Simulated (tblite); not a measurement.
**Run report: C6H6OS, molecular dynamics**

C6H6OS, SMILES Oc1cccc(S)c1, computed with GFN2-xTB Langevin dynamics, gas phase (tblite 0.8.0).

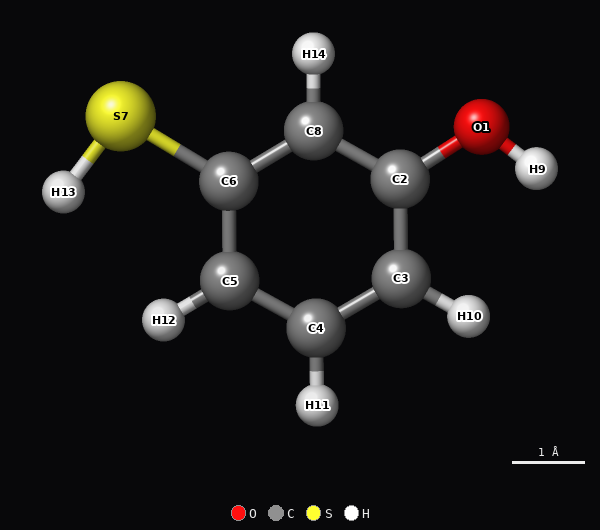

The structure as given in the input (ball-and-stick view, seen on its broad side; atoms are numbered from 1 in the order of the input).

Input:
```
{"job": {"dt": 1.5, "steps": 8000, "equilibration": 400, "friction": 0.005, "h_mass": 4.0, "temperature": 800, "xc": "GFN2-xTB", "basis": "xTB", "kind": "md"}, "charge": 0, "multiplicity": 1}
O     -2.407248    -1.273176    -0.089866
C     -1.256424    -0.554521    -0.037943
C     -1.252137     0.828647     0.110409
C     -0.049685     1.510786     0.155644
C      1.151980     0.835585     0.056810
C      1.143326    -0.545966    -0.089805
S      2.644636    -1.469170    -0.220677
C     -0.053590    -1.242443    -0.138158
H     -3.166984    -0.683759    -0.009540
H     -2.187491     1.365867     0.190009
H     -0.049288     2.584333     0.270025
H      2.085716     1.376767     0.093568
H      3.461310    -0.420681    -0.126296
H     -0.066831    -2.314160    -0.252845
```

The first line tells a small driver script what to run in tblite; the rest is the geometry in Å.

Command:
```bash
OMP_NUM_THREADS=1 python <driver script> task.json out
```

Output:
```
t/fs     T/K   E - E0/eV
     0.0    427.7     0.0000
   525.0    579.5     1.1612
  1050.0    871.0     1.0526
  1575.0    832.0     2.2740
  2100.0    858.9     1.1840
  2625.0    998.0     0.9460
  3150.0    755.9     1.2752
  3675.0    646.9     1.6975
  4200.0    845.8     1.5017
  4725.0    765.6     1.4854
  5250.0    661.6     1.0099
  5775.0    719.5     1.1589
  6300.0    606.1     1.2917
  6825.0    695.0     1.0663
  7350.0    492.0     1.1083
  7875.0    846.4     1.4898
  8400.0    766.2     0.8921
  8925.0    748.8     1.0344
  9450.0    913.4     1.1234
  9975.0    641.7     1.7897
 10500.0    563.2     1.3664
 11025.0    944.4     1.3516
 11550.0   1037.0     1.6794
 12075.0   1089.3     1.8299
 12600.0    655.4     1.2577
```

Trajectory as extended XYZ (Å, eV, eV/Å), 15 of the 25 frames kept, from step=0 to step=8400:
```
14
Properties=species:S:1:pos:R:3:forces:R:3 step=0 time_fs=0.0 energy=-631.42717 temperature=427.7
O    -2.4072   -1.2732   -0.0899    0.0010  -0.0020   0.0010
C    -1.2564   -0.5545   -0.0379   -0.0010   0.0010   0.0000
C    -1.2521    0.8286    0.1104    0.0010   0.0010   0.0000
C    -0.0497    1.5108    0.1556   -0.0020   0.0000   0.0030
C     1.1520    0.8356    0.0568   -0.0010   0.0020   0.0010
C     1.1433   -0.5460   -0.0898   -0.0020   0.0010  -0.0020
S     2.6446   -1.4692   -0.2207    0.0010  -0.0020   0.0000
C    -0.0536   -1.2424   -0.1382   -0.0010   0.0010   0.0000
H    -3.1670   -0.6838   -0.0095    0.0010   0.0010   0.0000
H    -2.1875    1.3659    0.1900    0.0000  -0.0010  -0.0030
H    -0.0493    2.5843    0.2700    0.0030   0.0000   0.0000
H     2.0857    1.3768    0.0936   -0.0020   0.0020   0.0000
H     3.4613   -0.4207   -0.1263    0.0010  -0.0020   0.0000
H    -0.0668   -2.3142   -0.2528    0.0020  -0.0010   0.0010
14
Properties=species:S:1:pos:R:3:forces:R:3 step=700 time_fs=1050.0 energy=-630.37455 temperature=871.0
O    -3.6196   -0.0404    2.8396    0.8850  -1.2270   0.9740
C    -2.3667   -0.2945    2.3725    0.6610   0.5970  -0.3920
C    -1.7949    0.7153    1.5182   -1.6110  -1.3790   0.6630
C    -0.8561    0.2975    0.6461    2.8630   0.0790  -1.6500
C    -0.2672   -0.9480    0.7423    0.2460  -2.0580   0.1230
C    -0.6806   -1.8437    1.7416    0.5330   0.3280  -0.2790
S    -0.1270   -3.4937    2.1237    0.2840  -0.4330  -0.7290
C    -1.6694   -1.4921    2.6151   -2.0300   0.2640   1.6080
H    -3.8433    0.7305    2.3626   -0.9730   1.3540  -0.3690
H    -2.3109    1.6520    1.3796    0.0060   0.1230   0.1520
H    -0.3041    0.8641   -0.1534   -1.2490   0.1970   0.9380
H     0.4296   -1.3068   -0.0308   -0.2810   0.3130   0.5870
H    -1.3846   -4.0006    2.1874    0.5350   0.1440   0.0310
H    -1.9582   -2.2478    3.4602    0.1330   1.6990  -1.6570
14
Properties=species:S:1:pos:R:3:forces:R:3 step=1050 time_fs=1575.0 energy=-629.15315 temperature=832.0
O    -2.2162   -1.6512    5.2989   -0.6280  -1.7580   2.8110
C    -1.7791   -1.4967    4.0691    0.6580  -0.5910  -1.2460
C    -2.1411   -0.3187    3.4936    1.4490   0.8590  -4.0410
C    -1.6368   -0.0016    2.1770   -2.0370  -2.7060   1.1100
C    -1.1713   -1.1446    1.4838    0.2480   2.2950   1.7180
C    -0.9146   -2.3359    2.0840    0.8660  -2.7480   1.7080
S    -0.1525   -3.7204    1.2621    0.6130   3.2940  -4.2630
C    -1.1517   -2.5915    3.4421   -0.8220   1.0860   2.3990
H    -2.0166   -0.9310    5.8919   -0.0900   0.5540   0.0410
H    -2.9964    0.0947    3.8894   -0.9940   1.8220   1.0620
H    -1.9991    0.7837    1.5207    0.3270   0.2680   0.7580
H    -0.7646   -0.8266    0.5987    0.7300  -0.4240  -2.4210
H    -0.2627   -4.5642    2.1018   -0.5840  -2.9470   3.4450
H    -1.0557   -3.3954    4.3355    0.2650   0.9970  -3.0810
14
Properties=species:S:1:pos:R:3:forces:R:3 step=1750 time_fs=2625.0 energy=-630.48116 temperature=998.0
O     1.4561   -2.7418    5.5259   -0.7110  -0.7570  -1.1690
C     0.3822   -2.5068    4.6305    3.5190  -0.9400   0.3000
C    -0.6126   -1.6825    4.9919   -1.0280   1.4840   1.1050
C    -1.4320   -1.1934    4.0217   -1.5930   0.2490  -2.2740
C    -1.3085   -1.5255    2.6440    0.7790  -1.2870   1.8970
C    -0.4297   -2.5973    2.4316    1.6130   0.1030  -1.7810
S    -0.2951   -3.2050    0.7063   -0.0730   0.2940   0.5980
C     0.5663   -3.0151    3.3309   -1.8700   1.4330   1.4570
H     1.6566   -1.9973    6.0840   -0.3240   0.4030   0.2750
H    -0.6477   -1.2223    5.9879   -0.1450  -0.5370  -0.3070
H    -2.3159   -0.6316    4.2639    0.1660   0.6690   0.2580
H    -1.7967   -1.0140    1.8251   -0.2020  -0.3910   0.3810
H     0.9365   -3.7282    0.7585   -0.1880   0.0650   0.1890
H     1.5067   -3.4986    3.2648    0.0560  -0.7880  -0.9280
14
Properties=species:S:1:pos:R:3:forces:R:3 step=2450 time_fs=3675.0 energy=-629.72971 temperature=646.9
O     0.2463   -2.9847    7.0099   -0.1230   0.6310  -1.5730
C    -0.7394   -2.4749    6.2020   -0.8480   0.9790   1.6400
C    -1.9339   -1.8975    6.6929    0.3200  -1.6480  -1.4090
C    -2.9755   -1.6642    5.7978   -3.1570   1.6710   3.4950
C    -2.8699   -1.9800    4.5059   -2.5720   1.8990  -0.2810
C    -1.6461   -2.3134    4.0905   -0.7990   0.6850  -5.1210
S    -1.6746   -2.2072    2.2342    0.9020  -0.2730   0.6810
C    -0.5785   -2.3723    4.8408    3.2420  -1.7160   0.7900
H    -0.1511   -3.1775    7.8368   -0.3260  -0.1630   1.2780
H    -2.2356   -2.0255    7.6732    0.0400   0.3250   1.9940
H    -4.0642   -1.1616    6.2559    3.0390  -1.4480  -1.2090
H    -3.5931   -1.5645    3.8191   -0.3140  -0.7800  -0.1310
H    -0.4224   -1.7545    2.0831   -0.1250  -0.1590  -0.0100
H     0.3456   -2.6814    4.4085    0.7210  -0.0020  -0.1430
14
Properties=species:S:1:pos:R:3:forces:R:3 step=3150 time_fs=4725.0 energy=-629.94181 temperature=765.6
O     0.1010   -1.0691    5.2676    1.4820  -1.9100   1.2320
C    -0.7117   -0.3256    4.5857    0.0550   1.9990  -2.2560
C    -1.7300    0.2201    5.2819   -2.6730   1.7710  -1.7420
C    -2.5877    1.0717    4.4420    3.2590  -1.6260   0.8280
C    -2.0831    1.5525    3.2198   -2.8190   1.2120   1.4230
C    -0.8751    1.1388    2.6448   -1.2110   0.0310   0.0880
S    -0.1572    1.7155    1.1735   -0.9410   1.1840  -1.0610
C    -0.3072    0.0608    3.2052   -0.3680  -1.4670   4.4090
H     0.6882   -1.4076    4.6090    1.2250  -0.8500  -0.1690
H    -1.9597    0.0276    6.3415    0.2270  -0.0530  -0.9610
H    -3.4955    1.2188    4.9550   -0.9380   1.0660  -0.4090
H    -2.7904    2.3675    2.8909    1.3080  -0.8920  -0.6190
H     1.0341    1.3006    1.4504    0.8770  -0.3780   0.1890
H     0.6290   -0.4000    3.0005    0.5160  -0.0860  -0.9510
14
Properties=species:S:1:pos:R:3:forces:R:3 step=3500 time_fs=5250.0 energy=-630.41726 temperature=661.6
O     1.1908    1.2043    3.8361   -0.6470   0.1260  -0.2480
C    -0.1235    1.6113    3.5499    1.7760  -0.5760   0.1240
C    -0.6727    2.5643    4.4066   -0.3980   0.3120  -0.0730
C    -2.0108    2.9067    4.2317   -0.2860  -0.2930  -0.4160
C    -2.6944    2.4486    3.1348   -1.2450   0.8220  -3.1020
C    -2.0527    1.6665    2.1235    0.0290   0.7280   2.0800
S    -2.9413    1.5474    0.6233    1.1020  -0.8190  -0.5630
C    -0.7731    1.1310    2.4317   -1.7400   0.6000  -1.0630
H     1.5647    0.4929    3.2704   -0.7810   0.6590   0.1900
H    -0.0032    3.1460    5.0257   -0.2370  -0.4870   0.4090
H    -2.7100    3.4848    4.8017    0.8900   0.6330   0.9300
H    -3.6826    3.0703    2.7725    2.0730  -1.9520   1.1270
H    -1.8985    0.9209   -0.0366   -0.7910   0.3540   0.2370
H    -0.3213    0.5164    1.6618    0.2570  -0.1070   0.3690
14
Properties=species:S:1:pos:R:3:forces:R:3 step=4200 time_fs=6300.0 energy=-630.13545 temperature=606.1
O     1.6085    2.3359   -0.1776   -0.6180   0.4430  -1.0980
C     0.4421    2.4432    0.4922    2.3360  -0.7260   2.0610
C     0.6105    2.2453    1.8240    0.8050  -1.1430   3.2900
C    -0.5010    2.2786    2.6954    2.6070   0.2950  -1.4590
C    -1.7405    2.4678    2.2169   -2.6430   0.2400   0.0960
C    -1.9731    2.6823    0.8367    1.7670  -0.5120   3.3100
S    -3.5513    2.8527    0.1716   -0.9230   0.5460   0.9690
C    -0.7916    2.7511    0.1110   -2.6350  -0.1030  -0.0290
H     1.3659    2.6115   -1.0579    0.5340   0.0610  -0.9130
H     1.6616    1.9856    2.1740   -1.5580   0.4770  -0.2320
H    -0.3619    2.3264    3.7238    0.3880  -0.4160   1.4950
H    -2.5087    2.4641    3.0255    0.0820   0.0830  -1.2310
H    -3.0557    2.4632   -0.9253    0.1280  -0.4210  -1.8760
H    -0.9913    3.1283   -0.7851   -0.2710   1.1760  -4.3830
14
Properties=species:S:1:pos:R:3:forces:R:3 step=4900 time_fs=7350.0 energy=-630.31892 temperature=492.0
O     0.9812    3.3635    0.9002   -0.3020   0.1440   1.4240
C    -0.3548    3.2358    1.1295   -0.8880   0.3480  -0.9220
C    -0.8257    3.4459    2.4509    3.6650  -1.5090  -0.5190
C    -2.1114    3.1022    2.6778   -2.1640   0.8210   3.0060
C    -3.0775    3.1635    1.6900   -1.1460  -0.6910   0.2030
C    -2.6169    3.2916    0.4170    0.5070  -1.1280  -2.8210
S    -3.7259    3.3991   -0.9910   -0.1990   0.1190  -0.1440
C    -1.2966    3.0200    0.0780    1.9900   0.9900   1.1470
H     1.2854    3.0134    0.0827    0.0090  -0.3870  -1.1270
H     0.0766    3.3908    3.1827   -2.0810   0.5110  -0.8260
H    -2.4672    3.0671    3.7621    0.4360  -0.1860  -1.4440
H    -4.1556    2.8898    1.7522    0.9670   0.7170   0.6300
H    -2.8776    3.7576   -2.0086   -0.1870  -0.2310   0.8100
H    -0.9002    2.7551   -0.9195   -0.6080   0.4820   0.5830
14
Properties=species:S:1:pos:R:3:forces:R:3 step=5250 time_fs=7875.0 energy=-629.93742 temperature=846.4
O     1.2307    2.8097    3.3162    0.5320   0.6500   1.8320
C    -0.0195    3.2640    3.3437   -2.7740   0.2720   1.0770
C    -0.6965    3.8939    4.4313   -1.5070  -1.7830  -1.0380
C    -2.1110    3.8480    4.3343    0.1020   2.7880   1.4240
C    -2.9589    3.7189    3.2568    2.7140  -1.4840  -0.2140
C    -2.2140    3.2259    2.1804    1.5370   0.1270   1.3890
S    -2.8481    2.9338    0.6793   -2.9910  -0.8150  -2.4000
C    -0.8328    2.9557    2.2276   -0.2520   1.2390   1.2440
H     1.3645    2.8882    2.4071    1.4050  -0.4930  -2.1430
H    -0.4564    4.1636    5.4539    1.1640  -0.2090  -0.6660
H    -2.5381    4.4127    5.1624   -0.3680  -0.5480   0.3310
H    -4.0105    3.6941    3.2992   -0.7050   0.3050  -0.0020
H    -4.1771    2.7612    1.1344    1.1090   0.2190  -0.6550
H    -0.3610    2.6022    1.3298    0.0340  -0.2670  -0.1790
14
Properties=species:S:1:pos:R:3:forces:R:3 step=5950 time_fs=8925.0 energy=-630.39282 temperature=748.8
O     0.7852    1.2590    3.1105   -1.7730   0.5970   0.3060
C    -0.2285    1.3974    2.1854   -0.4700   0.4260   2.3540
C    -1.5132    1.7192    2.6731    1.0190   0.0140   0.0910
C    -2.4673    2.0615    1.7467   -1.6630  -0.5090   1.8080
C    -2.1802    2.1335    0.4072   -1.3150  -1.0060  -1.9860
C    -0.9712    1.6623   -0.1291   -0.3660  -0.6490   2.4170
S    -0.5921    1.3821   -1.8353   -0.2720   0.0710  -0.3230
C    -0.0647    1.2141    0.8606    0.5030  -0.2730  -2.5370
H     1.4523    0.6517    2.8723    1.0670  -0.8770  -0.7380
H    -1.7085    1.5779    3.7326    0.0310   0.3400  -0.3000
H    -3.5358    2.0791    2.1822    1.5840   0.4490  -1.1850
H    -3.0898    2.1354   -0.2364    0.9930   0.7420   0.0960
H    -0.5707    0.0327   -1.8398    0.0130   0.2930   0.2470
H     0.7378    0.5671    0.5450    0.6490   0.3810  -0.2510
14
Properties=species:S:1:pos:R:3:forces:R:3 step=6650 time_fs=9975.0 energy=-629.63750 temperature=641.7
O     1.3894   -1.0475    0.6347    0.9870  -0.3130  -0.5000
C     0.4618   -1.0130   -0.3865    0.2450   2.6550   1.7660
C    -0.2094    0.1612   -0.5713   -2.1910   0.9350  -1.4630
C    -1.2844    0.3837   -1.4899    2.0030   0.5640   2.0840
C    -1.5858   -0.7352   -2.1169   -1.3430  -3.6820  -4.4800
C    -0.9433   -2.0521   -2.0416   -1.2420   2.7350  -1.4380
S    -1.0694   -3.4023   -3.3211   -0.4760   1.5670   1.1990
C     0.0868   -2.0228   -1.1728    1.8160  -5.6500  -0.6780
H     2.0879   -0.3437    0.6044   -1.1350  -0.6120  -0.1890
H     0.1154    1.0164   -0.1502    1.2410   2.5580   1.9070
H    -1.8115    1.3245   -1.7757    0.9250  -0.8270   0.7640
H    -2.1358   -0.5169   -3.0433   -0.7080  -0.8510   0.2980
H    -2.1482   -2.8973   -3.9685    0.3810  -0.1090   0.2930
H     0.7008   -2.9798   -1.1860   -0.5020   1.0310   0.4370
14
Properties=species:S:1:pos:R:3:forces:R:3 step=7350 time_fs=11025.0 energy=-630.07558 temperature=944.4
O     1.6007   -3.1920   -1.7747    0.3420   0.1820  -1.3130
C     0.4159   -2.5851   -2.2765    2.5860  -0.8410   1.5120
C     0.2062   -1.2961   -1.8997    0.3030   1.1740  -0.3710
C    -0.9411   -0.7868   -2.3761   -2.3690   3.8080   0.7910
C    -1.8804   -1.4836   -3.0997   -1.2120   1.0350  -0.4030
C    -1.7902   -2.8340   -3.2719    1.5500  -1.2890  -0.1360
S    -3.0485   -3.8541   -4.0647   -0.3630   1.7750  -0.2380
C    -0.5270   -3.3783   -2.8371   -2.1450   0.4080  -0.3510
H     2.4026   -2.9348   -2.3149   -1.3040  -0.2020   0.7760
H     0.8952   -0.6501   -1.4094    0.4880  -0.1090   0.4160
H    -1.3207    0.3063   -2.0583    1.2090  -2.1500  -0.8010
H    -2.6925   -0.8407   -3.4634   -0.0320  -0.8330   0.0410
H    -3.9085   -2.7681   -4.5827    1.2670  -1.3570   0.8140
H    -0.2528   -4.3726   -2.6655   -0.3200  -1.6000  -0.7370
14
Properties=species:S:1:pos:R:3:forces:R:3 step=7700 time_fs=11550.0 energy=-629.74782 temperature=1037.0
O     1.0997   -2.3645   -3.6129    3.5100  -1.5500  -0.6170
C    -0.0497   -1.7950   -3.7811   -2.5060  -0.4810   0.3490
C    -0.3930   -0.4772   -3.8163    1.1910   1.6020  -0.8080
C    -1.7195   -0.0943   -4.0935    1.5960  -0.1690   1.5520
C    -2.7275   -1.0084   -4.0939   -1.4580  -0.9320   0.9170
C    -2.4123   -2.4184   -4.0840    1.9840   3.0230   0.5730
S    -3.6418   -3.4785   -4.5953   -1.9100  -2.0820   0.0390
C    -1.0412   -2.7577   -3.9365   -3.0970  -0.9550   0.1040
H     1.6682   -2.3021   -2.8533   -0.0600   0.8390   0.6250
H     0.4638    0.2734   -3.7265   -1.4410  -0.8120  -0.0890
H    -1.8511    0.9450   -3.9560   -0.6870   0.8520  -0.3300
H    -3.7952   -0.6504   -3.8410    1.5890  -0.7560  -1.1370
H    -4.5436   -3.7758   -3.5222    1.1300   0.6480  -0.6470
H    -0.8318   -3.8271   -3.7475    0.1570   0.7710  -0.5310
14
Properties=species:S:1:pos:R:3:forces:R:3 step=8400 time_fs=12600.0 energy=-630.16946 temperature=655.4
O     0.4941   -2.2355   -4.1518    1.6120  -3.3480   2.0460
C    -0.2789   -2.0699   -5.2124   -1.6450   1.1070  -0.6110
C     0.1278   -1.4147   -6.3582   -3.4210   0.9120  -1.3650
C    -0.8862   -0.8859   -7.2594   -1.0340  -1.9640   2.0580
C    -2.2502   -1.2331   -7.0402    1.1050  -0.5040   0.2960
C    -2.5986   -2.0234   -5.9124   -1.0590   0.6170  -0.7720
S    -4.3440   -2.5553   -5.4845    0.7420  -0.0580  -1.3920
C    -1.6528   -2.2703   -4.9691    0.9320  -0.3160   0.0600
H     0.3415   -3.2034   -3.6791    0.2800   3.0010  -1.3480
H     1.0841   -1.1395   -6.6023    2.1260   0.2850  -0.0830
H    -0.6603   -0.2550   -8.0940    0.2990  -0.0160  -0.0700
H    -3.0291   -0.9331   -7.7333    0.2400   0.0060   0.1230
H    -4.7346   -3.1937   -6.6904    0.6190   0.7620   1.0590
H    -1.8004   -2.5845   -3.9520   -0.7960  -0.4840  -0.0010
```

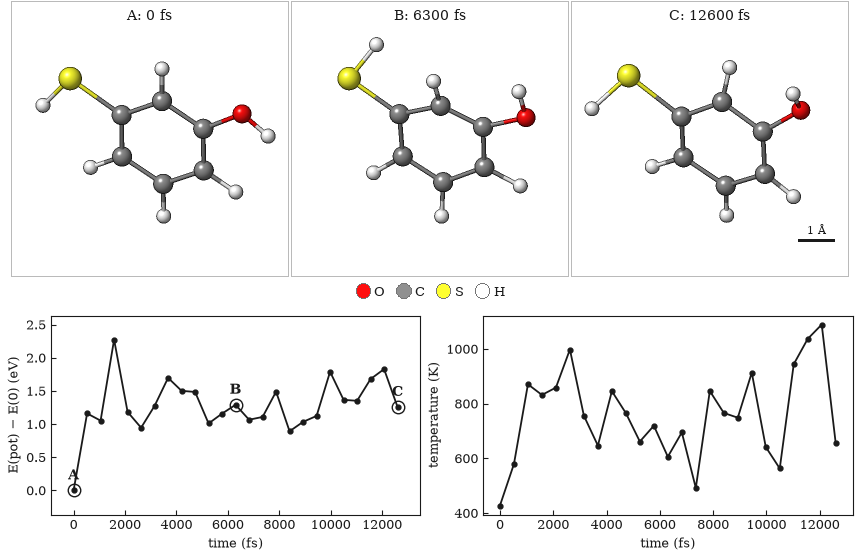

Frames of the molecular dynamics (ball-and-stick, seen at a tilt) above the curves, on which the letters mark them. The trajectory kept here has 25 frames over 12600 fs. The temperature starts at 428 K, ranges from 428 to 1089 K and averages 769 K over the second half. The potential energy ends 1.258 eV above its first value. After an unweighted best fit of the last frame on the first, the root-mean-square displacement is 0.57 Å, and H9 has moved furthest (1.56 Å).

Summary:

```tsv
quantity	value
outcome	finished
mean temperature over the second half	769 K
trajectory	25 frames kept, 12600 fs
hardware	1 CPU thread, shared host
wall time	61 s
peak memory	0.48 GiB
```

Hardware used: one thread of Intel Xeon at 2.8 GHz. The machine was shared with other jobs.
